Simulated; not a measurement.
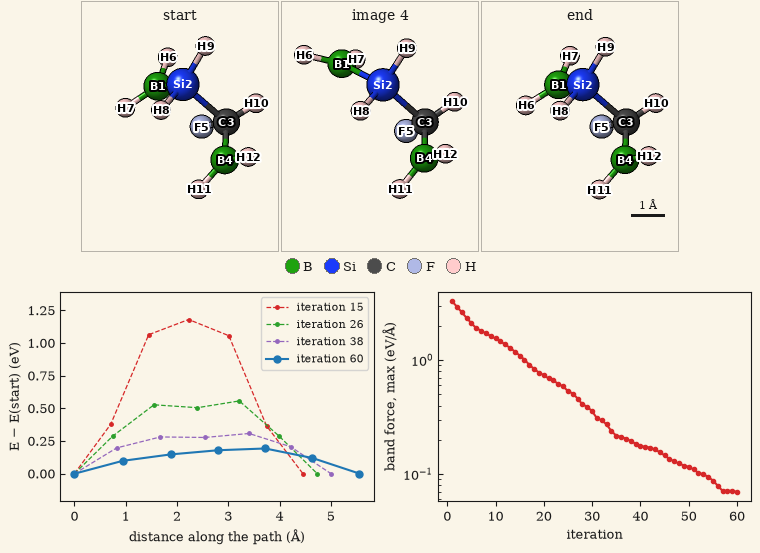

NEB run on CH$_{7}$B$_{2}$FSi. Images are numbered from 0 (start) to 6 (end). The plot follows the band through its iterations. A ball-and-stick model, seen from a free direction.

Theory: RKS r2SCAN/def2-SVP. Run with 5 movable images; climbing image; force threshold 0.05 eV/Å; iteration limit 60; optimiser FIRE; largest step 0.02 Å; starting path by image-dependent pair potential.

### Did the band converge, and can the barrier be trusted?

The result isn't final. The band hadn't converged when the run stopped after 60 iterations. The largest component of the band force went from 3.3 to 0.07 eV/Å. The barrier read from it is provisional, though the highest image hardly moved in the last two iterations. The step length is far from the usual. The first iteration put the highest image at 3.030 eV. The two ends have nearly the same energy, and the highest point, image 4, lies 0.193 eV above the start.

Cost: the r2SCAN/def2-SVP path search behind this (12 atoms in its input) lasted 17 min of wall time on 2 threads of Intel Xeon Platinum 8375C (Ice Lake), with a peak memory of 0.19 GiB. The host was shared, so the time is rough. The program was a development build.
